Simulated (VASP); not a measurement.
# Run report: RbSrF₃, molecular dynamics (part 1 of 4)

The run: molecular dynamics of RbSrF₃ (5 atoms in the cell). Method and program: Kohn-Sham DFT of a periodic cell, PBE, VASP PAW PBE potentials, recommended, no spin polarisation (VASP 6.6.1).

The structure was built on a prototype by a generator; it need not be a known phase.

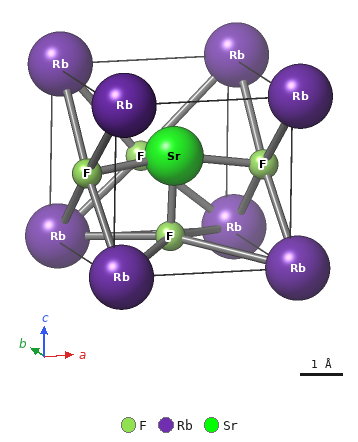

Fig. 1: The input geometry (ball-and-stick view of the cell of the calculation, seen slightly off an axis).

### INCAR
```
PREC = Accurate
ENCUT = 520
EDIFF = 1E-5
ISMEAR = 0
SIGMA = 0.1
LREAL = False
LASPH = True
NELM = 100
ALGO = Fast
ISIF = 2
LWAVE = False
LCHARG = False
GGA = PE
IBRION = 0
NSW = 20
POTIM = 0.5
TEBEG = 2000.0
TEEND = 2000.0
ISYM = 0
NELMIN = 4
RANDOM_SEED = 224429 0 0
MDALGO = 2
SMASS = 0
```

### KPOINTS
```
regular mesh
0
Gamma
  3 3 3
```

### POSCAR
```
RbSrF3
1.0
    4.5138340000     -0.0619900000     -0.0552620000
   -0.0619900000      4.5448670000     -0.0966050000
   -0.0552620000     -0.0966050000      4.3425610000
F Rb Sr
3 1 1
Direct
    0.0197840000      0.4897060000      0.4871360000
    0.4906220000      0.9465430000      0.4552000000
    0.5171960000      0.5415680000      0.0849080000
    0.0446730000      0.9999100000      0.9999200000
    0.5230600000      0.5221270000      0.5548290000
```

Run as:
```bash
cat potpaw_PBE.64/F/POTCAR potpaw_PBE.64/Rb_sv/POTCAR potpaw_PBE.64/Sr_sv/POTCAR > POTCAR
mpirun -np 1 vasp_std > vasp.out
```

### OSZICAR
```
N       E                     dE             d eps       ncg     rms          rms(c)
DAV:   1     0.291635235615E+03    0.29164E+03   -0.22376E+04   672   0.159E+03
DAV:   2    -0.978568879356E+01   -0.30142E+03   -0.29792E+03   800   0.350E+02
DAV:   3    -0.262991225723E+02   -0.16513E+02   -0.16478E+02  1016   0.879E+01
DAV:   4    -0.268625698107E+02   -0.56345E+00   -0.56337E+00  1008   0.118E+01
DAV:   5    -0.268714225573E+02   -0.88527E-02   -0.88527E-02   944   0.131E+00    0.422E+01
RMM:   6    -0.231949614927E+02    0.36765E+01   -0.13166E+01   672   0.202E+01    0.287E+01
RMM:   7    -0.230625382278E+02    0.13242E+00   -0.24952E+00   687   0.670E+00    0.997E+00
RMM:   8    -0.230093409385E+02    0.53197E-01   -0.36586E-01   709   0.393E+00    0.663E-01
RMM:   9    -0.230160530588E+02   -0.67121E-02   -0.81263E-02  1015   0.118E+00    0.480E-01
RMM:  10    -0.230178869530E+02   -0.18339E-02   -0.15158E-02   998   0.607E-01    0.142E-01
RMM:  11    -0.230186580204E+02   -0.77107E-03   -0.60353E-03  1101   0.338E-01    0.711E-02
RMM:  12    -0.230189262221E+02   -0.26820E-03   -0.25270E-03  1143   0.199E-01    0.402E-02
RMM:  13    -0.230190350765E+02   -0.10885E-03   -0.11409E-03  1060   0.140E-01    0.150E-02
RMM:  14    -0.230190911887E+02   -0.56112E-04   -0.57254E-04   946   0.896E-02    0.165E-02
RMM:  15    -0.230191147100E+02   -0.23521E-04   -0.24990E-04   892   0.621E-02    0.752E-03
RMM:  16    -0.230191267427E+02   -0.12033E-04   -0.11836E-04   748   0.418E-02    0.490E-03
RMM:  17    -0.230191315621E+02   -0.48194E-05   -0.54738E-05   634   0.290E-02
      1 T=  2023. E= -.21973253E+02 F= -.23019132E+02 E0= -.23019132E+02  EK= 0.10459E+01 SP= 0.00E+00 SK= 0.00E+00
       N       E                     dE             d eps       ncg     rms          rms(c)
DAV:   1    -0.230652725812E+02   -0.46146E-01   -0.10688E+00   824   0.771E+00    0.863E-01
RMM:   2    -0.230670774209E+02   -0.18048E-02   -0.19451E-02   672   0.107E+00    0.604E-01
RMM:   3    -0.230670138451E+02    0.63576E-04   -0.12091E-03   705   0.283E-01    0.870E-02
RMM:   4    -0.230670383622E+02   -0.24517E-04   -0.29625E-04   880   0.972E-02    0.329E-02
RMM:   5    -0.230670451833E+02   -0.68211E-05   -0.71608E-05   646   0.395E-02
      2 T=  2092. E= -.21985087E+02 F= -.23067045E+02 E0= -.23067045E+02  EK= 0.10817E+01 SP= 0.30E-03 SK= 0.68E-05
       N       E                     dE             d eps       ncg     rms          rms(c)
DAV:   1    -0.231170348830E+02   -0.49997E-01   -0.99774E-03   776   0.205E+00    0.699E-02
RMM:   2    -0.231172243184E+02   -0.18944E-03   -0.20093E-03   660   0.334E-01    0.592E-02
RMM:   3    -0.231172344082E+02   -0.10090E-04   -0.14450E-04   689   0.890E-02    0.329E-02
RMM:   4    -0.231172356475E+02   -0.12393E-05   -0.39920E-05   539   0.313E-02
      3 T=  2186. E= -.21985138E+02 F= -.23117236E+02 E0= -.23117236E+02  EK= 0.11302E+01 SP= 0.18E-02 SK= 0.11E-03
       N       E                     dE             d eps       ncg     rms          rms(c)
DAV:   1    -0.231687723117E+02   -0.51538E-01   -0.69993E-03   784   0.197E+00    0.422E-02
RMM:   2    -0.231688199372E+02   -0.47625E-04   -0.49224E-04   663   0.143E-01    0.182E-02
RMM:   3    -0.231688268825E+02   -0.69453E-05   -0.75517E-05   605   0.451E-02    0.729E-03
RMM:   4    -0.231688278139E+02   -0.93147E-06   -0.15048E-05   412   0.178E-02
      4 T=  2277. E= -.21985210E+02 F= -.23168828E+02 E0= -.23168828E+02  EK= 0.11774E+01 SP= 0.57E-02 SK= 0.56E-03
       N       E                     dE             d eps       ncg     rms          rms(c)
DAV:   1    -0.232209146566E+02   -0.52088E-01   -0.57523E-03   904   0.201E+00    0.333E-02
RMM:   2    -0.232209421178E+02   -0.27461E-04   -0.28319E-04   630   0.112E-01    0.189E-02
RMM:   3    -0.232209455198E+02   -0.34020E-05   -0.41141E-05   501   0.343E-02    0.891E-03
RMM:   4    -0.232209462736E+02   -0.75372E-06   -0.84705E-06   380   0.144E-02
      5 T=  2361. E= -.21985276E+02 F= -.23220946E+02 E0= -.23220946E+02  EK= 0.12208E+01 SP= 0.13E-01 SK= 0.18E-02
       N       E                     dE             d eps       ncg     rms          rms(c)
DAV:   1    -0.232726941784E+02   -0.51749E-01   -0.55158E-03  1000   0.205E+00    0.870E-03
RMM:   2    -0.232727116667E+02   -0.17488E-04   -0.18669E-04   616   0.891E-02    0.967E-03
RMM:   3    -0.232727141528E+02   -0.24861E-05   -0.26099E-05   439   0.256E-02    0.707E-03
RMM:   4    -0.232727145594E+02   -0.40654E-06   -0.57963E-06   340   0.105E-02
      6 T=  2433. E= -.21985341E+02 F= -.23272715E+02 E0= -.23272715E+02  EK= 0.12581E+01 SP= 0.25E-01 SK= 0.42E-02
       N       E                     dE             d eps       ncg     rms          rms(c)
DAV:   1    -0.233232776634E+02   -0.50564E-01   -0.56764E-03  1096   0.209E+00    0.873E-03
RMM:   2    -0.233232914759E+02   -0.13812E-04   -0.14978E-04   595   0.798E-02    0.647E-03
RMM:   3    -0.233232933558E+02   -0.18799E-05   -0.19329E-05   423   0.237E-02    0.352E-03
RMM:   4    -0.233232936921E+02   -0.33632E-06   -0.40667E-06   319   0.940E-03
      7 T=  2489. E= -.21985395E+02 F= -.23323294E+02 E0= -.23323294E+02  EK= 0.12869E+01 SP= 0.43E-01 SK= 0.83E-02
       N       E                     dE             d eps       ncg     rms          rms(c)
DAV:   1    -0.233718960349E+02   -0.48603E-01   -0.56885E-03   968   0.211E+00    0.579E-03
RMM:   2    -0.233719077359E+02   -0.11701E-04   -0.12200E-04   575   0.760E-02    0.101E-02
RMM:   3    -0.233719089752E+02   -0.12393E-05   -0.13584E-05   405   0.204E-02    0.106E-02
RMM:   4    -0.233719093182E+02   -0.34306E-06   -0.27568E-06   306   0.840E-03
      8 T=  2525. E= -.21985410E+02 F= -.23371909E+02 E0= -.23371909E+02  EK= 0.13056E+01 SP= 0.67E-01 SK= 0.14E-01
       N       E                     dE             d eps       ncg     rms          rms(c)
DAV:   1    -0.234178718113E+02   -0.45963E-01   -0.55250E-03   928   0.213E+00    0.189E-02
RMM:   2    -0.234178801702E+02   -0.83588E-05   -0.90024E-05   566   0.619E-02    0.944E-03
RMM:   3    -0.234178811823E+02   -0.10121E-05   -0.10475E-05   382   0.174E-02    0.503E-03
RMM:   4    -0.234178813686E+02   -0.18634E-06   -0.20891E-06   282   0.759E-03
      9 T=  2539. E= -.21985384E+02 F= -.23417881E+02 E0= -.23417881E+02  EK= 0.13129E+01 SP= 0.97E-01 SK= 0.23E-01
       N       E                     dE             d eps       ncg     rms          rms(c)
DAV:   1    -0.234606380044E+02   -0.42757E-01   -0.55796E-03   984   0.214E+00    0.155E-02
RMM:   2    -0.234606474012E+02   -0.93968E-05   -0.11771E-04   575   0.746E-02    0.415E-03
RMM:   3    -0.234606481222E+02   -0.72108E-06   -0.96258E-06   384   0.185E-02    0.511E-03
RMM:   4    -0.234606482711E+02   -0.14884E-06   -0.17461E-06   271   0.722E-03
     10 T=  2530. E= -.21985320E+02 F= -.23460648E+02 E0= -.23460648E+02  EK= 0.13082E+01 SP= 0.13E+00 SK= 0.33E-01
       N       E                     dE             d eps       ncg     rms          rms(c)
DAV:   1    -0.234997747869E+02   -0.39127E-01   -0.54733E-03   824   0.213E+00    0.125E-02
RMM:   2    -0.234997802006E+02   -0.54137E-05   -0.65190E-05   536   0.544E-02    0.472E-03
RMM:   3    -0.234997810118E+02   -0.81119E-06   -0.81486E-06   384   0.157E-02    0.170E-03
RMM:   4    -0.234997811205E+02   -0.10874E-06   -0.15445E-06   241   0.639E-03
     11 T=  2498. E= -.21985228E+02 F= -.23499781E+02 E0= -.23499781E+02  EK= 0.12917E+01 SP= 0.18E+00 SK= 0.44E-01
       N       E                     dE             d eps       ncg     rms          rms(c)
DAV:   1    -0.235349780221E+02   -0.35197E-01   -0.54209E-03   720   0.212E+00    0.123E-02
RMM:   2    -0.235349824887E+02   -0.44666E-05   -0.62876E-05   528   0.548E-02    0.811E-03
RMM:   3    -0.235349830698E+02   -0.58115E-06   -0.64864E-06   363   0.144E-02    0.545E-03
RMM:   4    -0.235349831161E+02   -0.46346E-07   -0.14581E-06   275   0.709E-03
     12 T=  2445. E= -.21985116E+02 F= -.23534983E+02 E0= -.23534983E+02  EK= 0.12644E+01 SP= 0.23E+00 SK= 0.56E-01
       N       E                     dE             d eps       ncg     rms          rms(c)
DAV:   1    -0.235660852855E+02   -0.31102E-01   -0.53551E-03   768   0.209E+00    0.508E-03
RMM:   2    -0.235660894075E+02   -0.41220E-05   -0.48065E-05   491   0.468E-02    0.211E-03
RMM:   3    -0.235660898444E+02   -0.43688E-06   -0.48401E-06   364   0.128E-02    0.132E-03
RMM:   4    -0.235660899077E+02   -0.63351E-07   -0.86314E-07   181   0.511E-03
     13 T=  2375. E= -.21984994E+02 F= -.23566090E+02 E0= -.23566090E+02  EK= 0.12278E+01 SP= 0.29E+00 SK= 0.68E-01
       N       E                     dE             d eps       ncg     rms          rms(c)
DAV:   1    -0.235930616690E+02   -0.26972E-01   -0.51581E-03   768   0.206E+00    0.431E-03
RMM:   2    -0.235930648819E+02   -0.32129E-05   -0.35993E-05   474   0.431E-02    0.372E-03
RMM:   3    -0.235930651685E+02   -0.28663E-06   -0.34103E-06   342   0.116E-02    0.260E-03
RMM:   4    -0.235930652328E+02   -0.64265E-07   -0.79335E-07   212   0.553E-03
     14 T=  2289. E= -.21984878E+02 F= -.23593065E+02 E0= -.23593065E+02  EK= 0.11836E+01 SP= 0.35E+00 SK= 0.78E-01
       N       E                     dE             d eps       ncg     rms          rms(c)
DAV:   1    -0.236159879877E+02   -0.22923E-01   -0.49310E-03   688   0.202E+00    0.307E-03
RMM:   2    -0.236159908725E+02   -0.28848E-05   -0.33077E-05   457   0.395E-02    0.241E-03
RMM:   3    -0.236159912505E+02   -0.37798E-06   -0.42340E-06   353   0.109E-02    0.195E-03
RMM:   4    -0.236159912663E+02   -0.15769E-07   -0.64591E-07   162   0.463E-03
     15 T=  2193. E= -.21984781E+02 F= -.23615991E+02 E0= -.23615991E+02  EK= 0.11340E+01 SP= 0.41E+00 SK= 0.86E-01
       N       E                     dE             d eps       ncg     rms          rms(c)
DAV:   1    -0.236350337269E+02   -0.19042E-01   -0.47654E-03   688   0.197E+00    0.310E-03
RMM:   2    -0.236350366324E+02   -0.29055E-05   -0.32814E-05   449   0.378E-02    0.168E-03
RMM:   3    -0.236350370383E+02   -0.40588E-06   -0.42032E-06   339   0.107E-02    0.111E-03
RMM:   4    -0.236350371064E+02   -0.68100E-07   -0.83346E-07   162   0.482E-03
     16 T=  2091. E= -.21984711E+02 F= -.23635037E+02 E0= -.23635037E+02  EK= 0.10811E+01 SP= 0.48E+00 SK= 0.91E-01
       N       E                     dE             d eps       ncg     rms          rms(c)
DAV:   1    -0.236504225162E+02   -0.15385E-01   -0.46006E-03   696   0.192E+00    0.258E-03
RMM:   2    -0.236504247201E+02   -0.22040E-05   -0.24972E-05   439   0.369E-02    0.338E-03
RMM:   3    -0.236504248774E+02   -0.15727E-06   -0.21915E-06   339   0.984E-03    0.296E-03
RMM:   4    -0.236504248305E+02    0.46894E-07   -0.37797E-07   152   0.442E-03
     17 T=  1986. E= -.21984673E+02 F= -.23650425E+02 E0= -.23650425E+02  EK= 0.10269E+01 SP= 0.55E+00 SK= 0.92E-01
       N       E                     dE             d eps       ncg     rms          rms(c)
DAV:   1    -0.236624174219E+02   -0.11993E-01   -0.44454E-03   696   0.187E+00    0.321E-03
RMM:   2    -0.236624196585E+02   -0.22366E-05   -0.25460E-05   422   0.347E-02    0.319E-03
RMM:   3    -0.236624199153E+02   -0.25672E-06   -0.29971E-06   336   0.933E-03    0.236E-03
RMM:   4    -0.236624199259E+02   -0.10681E-07   -0.54294E-07   148   0.462E-03
     18 T=  1882. E= -.21984664E+02 F= -.23662420E+02 E0= -.23662420E+02  EK= 0.97295E+00 SP= 0.61E+00 SK= 0.90E-01
       N       E                     dE             d eps       ncg     rms          rms(c)
DAV:   1    -0.236713177287E+02   -0.88978E-02   -0.42637E-03   752   0.182E+00    0.350E-03
RMM:   2    -0.236713207444E+02   -0.30157E-05   -0.33154E-05   465   0.405E-02    0.568E-03
RMM:   3    -0.236713208846E+02   -0.14023E-06   -0.26316E-06   359   0.104E-02    0.546E-03
RMM:   4    -0.236713208484E+02    0.36257E-07   -0.34122E-07   131   0.402E-03
     19 T=  1781. E= -.21984677E+02 F= -.23671321E+02 E0= -.23671321E+02  EK= 0.92080E+00 SP= 0.68E+00 SK= 0.84E-01
       N       E                     dE             d eps       ncg     rms          rms(c)
DAV:   1    -0.236774422220E+02   -0.61213E-02   -0.40891E-03   712   0.177E+00    0.798E-03
RMM:   2    -0.236774451252E+02   -0.29033E-05   -0.35638E-05   503   0.409E-02    0.879E-03
RMM:   3    -0.236774451320E+02   -0.67375E-08   -0.31142E-06   361   0.104E-02    0.815E-03
RMM:   4    -0.236774447348E+02    0.39718E-06   -0.17440E-06   287   0.801E-03
     20 T=  1686. E= -.21984713E+02 F= -.23677445E+02 E0= -.23677445E+02  EK= 0.87156E+00 SP= 0.75E+00 SK= 0.76E-01
```

### Parts of OUTCAR
```
PREC = Accurate
   ENCUT = 520
   EDIFF = 1E-5
   ISMEAR = 0
   LREAL = False
   LASPH = True
   NELM = 100
   ISIF = 2
   GGA = PE
   IBRION = 0
   NSW = 20
   POTIM = 0.5
   TEBEG = 2000.0
   ISYM = 0
   NELMIN = 4

 ion  position               nearest neighbor table
   1  0.020  0.490  0.487-   5 2.28   5 2.28   4 3.01   4 3.14   4 3.21   4 3.22
   2  0.491  0.947  0.455-   5 2.00   5 2.63   4 2.81   4 3.15   4 3.24   4 3.40
   3  0.517  0.542  0.085-   5 2.05   5 2.30   4 3.05   4 3.16   4 3.22   4 3.49
   4  0.045  1.000  1.000-   2 2.81   1 3.01   3 3.05   1 3.14   2 3.15   3 3.16   1 3.21   3 3.22
                             1 3.22   2 3.24   2 3.40   3 3.49   5 3.62   5 3.64   5 3.79   5 3.88
   5  0.523  0.522  0.555-   2 2.00   3 2.05   1 2.28   1 2.28   3 2.30   2 2.63   4 3.62   4 3.64
                             4 3.79   4 3.88   4 3.92   4 3.96   4 4.07   4 4.13

IMPORTANT INFORMATION: All symmetrisations will be switched off!
NOSYMM: (Re-)initialisation of all symmetry stuff for point group C_1.

----------------------------------------------------------------------------------------

                                     Primitive cell

  volume of cell :      89.0133

  direct lattice vectors                    reciprocal lattice vectors
     4.513834000 -0.061990000 -0.055262000     0.221618879  0.003084190  0.002888860
    -0.061990000  4.544867000 -0.096605000     0.003084190  0.220175454  0.004937291
    -0.055262000 -0.096605000  4.342561000     0.002888860  0.004937291  0.230425459

  length of vectors
     4.514597881  4.546316238  4.343986931     0.221659165  0.220252400  0.230496452

  position of ions in fractional coordinates (direct lattice)
     0.019784000  0.489706000  0.487136000
     0.490622000  0.946543000  0.455200000
     0.517196000  0.541568000  0.084908000
     0.044673000  0.999910000  0.999920000
     0.523060000  0.522127000  0.554829000

  ion indices of the primitive-cell ions
   primitive index   ion index
                 1           1
                 2           2
                 3           3
                 4           4
                 5           5

----------------------------------------------------------------------------------------

 KPOINTS: regular mesh

Automatic generation of k-mesh.
 Grid dimensions read from file:
 generate k-points for:    3    3    3

 Generating k-lattice:

  Cartesian coordinates                     Fractional coordinates (reciprocal lattice)
     0.073872960  0.001028063  0.000962953     0.333333333 -0.000000000  0.000000000
     0.001028063  0.073391818  0.001645764     0.000000000  0.333333333  0.000000000
     0.000962953  0.001645764  0.076808486     0.000000000  0.000000000  0.333333333

  Length of vectors
     0.073886388  0.073417467  0.076832151

  Shift w.r.t. Gamma in fractional coordinates (k-lattice)
     0.000000000  0.000000000  0.000000000

 Subroutine IBZKPT returns following result:
 ===========================================

 Found     14 irreducible k-points:

 Following reciprocal coordinates:
            Coordinates               Weight
  0.000000  0.000000  0.000000      1.000000
  0.333333  0.000000 -0.000000      2.000000
  0.000000  0.333333  0.000000      2.000000
  0.333333  0.333333  0.000000      2.000000
 -0.333333  0.333333  0.000000      2.000000
 -0.000000  0.000000  0.333333      2.000000
  0.333333  0.000000  0.333333      2.000000
 -0.333333  0.000000  0.333333      2.000000
  0.000000  0.333333  0.333333      2.000000
  0.333333  0.333333  0.333333      2.000000
 -0.333333  0.333333  0.333333      2.000000
  0.000000 -0.333333  0.333333      2.000000
  0.333333 -0.333333  0.333333      2.000000
 -0.333333 -0.333333  0.333333      2.000000
   k-points           NKPTS =     14   k-points in BZ     NKDIM =     14   number of bands    NBANDS=     24
   number of dos      NEDOS =    301   number of ions     NIONS =      5
   total plane-waves  NPLWV =  41472
   dimension x,y,z NGX =    36 NGY =   36 NGZ =   32
   dimension x,y,z NGXF=    72 NGYF=   72 NGZF=   64
   ions per type =               3   1   1
   NGX,Y,Z   is equivalent  to a cutoff of  13.26, 13.16, 12.25 a.u.
   NGXF,Y,Z  is equivalent  to a cutoff of  26.51, 26.33, 24.49 a.u.
 SYSTEM =  unknown system
   PREC   = accura    normal or accurate (medium, high low for compatibility)
   ISTART =      0    job   : 0-new  1-cont  2-samecut
   ICHARG =      2    charge: 1-file 2-atom 10-const
   ISPIN  =      1    spin polarized calculation?
   LNONCOLLINEAR =      F non collinear calculations
   LSORBIT =      F    spin-orbit coupling
   LASPH  =      T    aspherical Exc in radial PAW
   ENCUT  =  520.0 eV  38.22 Ry    6.18 a.u.   8.39  8.45  8.08*2*pi/ulx,y,z
   NELM   =    100;   NELMIN=  4; NELMDL= -5     # of ELM steps
   EDIFF  = 0.1E-04   stopping-criterion for ELM
   LREAL  =      F    real-space projection
   EDIFFG = 0.1E-03   stopping-criterion for IOM
   NSW    =     20    number of steps for IOM
   IBRION =      0    ionic relax: 0-MD 1-quasi-New 2-CG
   NFREE  =      0    steps in history (QN), initial steepest desc. (CG)
   ISIF   =      2    stress and relaxation
   ISYM   =      0    0-nonsym 1-usesym 2-fastsym
   POTIM  = 0.5000    time-step for ionic-motion
   TEBEG  = 2000.0;   TEEND  =2000.0 temperature during run
   PSTRESS=    0.0 pullay stress
   NELECT =      40.0000    total number of electrons
   NUPDOWN=      -1.0000    fix difference up-down
   EMIN   =  10.00;   EMAX   =-10.00  energy-range for DOS
   EFERMI =   0.00;   METHOD = LEGACY
   ISMEAR =     0;   SIGMA  =   0.10  broadening in eV -4-tet -1-fermi 0-gaus
   EFERMI_NEDOS =   21; number of points for ismear=-14 and -15
   IALGO  =     68    algorithm
   IMIX   =      4    mixing-type and parameters
     AMIX     =   0.40;   BMIX     =  1.00
     AMIX_MAG =   1.60;   BMIX_MAG =  1.00
  volume/ion in A,a.u.               =      17.80       120.14
  Fermi-wavevector in a.u.,A,eV,Ry     =   1.253939  2.369602 21.393308  1.572364
  Thomas-Fermi vector in A             =   2.387768
   LORBIT       =      0    0 simple, 1 ext, 2 COOP (PROOUT), +10 PAW based schemes
   GGA     = PE    functional components
   LHFCALC =     F    Hartree Fock is set to
   AEXX    =    0.0000 exact exchange contribution
   IVDW    =     0    specifies the selected vdW correction
   LEPSILON=     F    determine dielectric tensor
```

Time and hardware: the PBE dynamics run behind this (5 atoms in its input) took 2.6 min on one MPI rank of Intel Xeon 6975P-C (Granite Rapids). The host was shared with other jobs, which can slow a run.
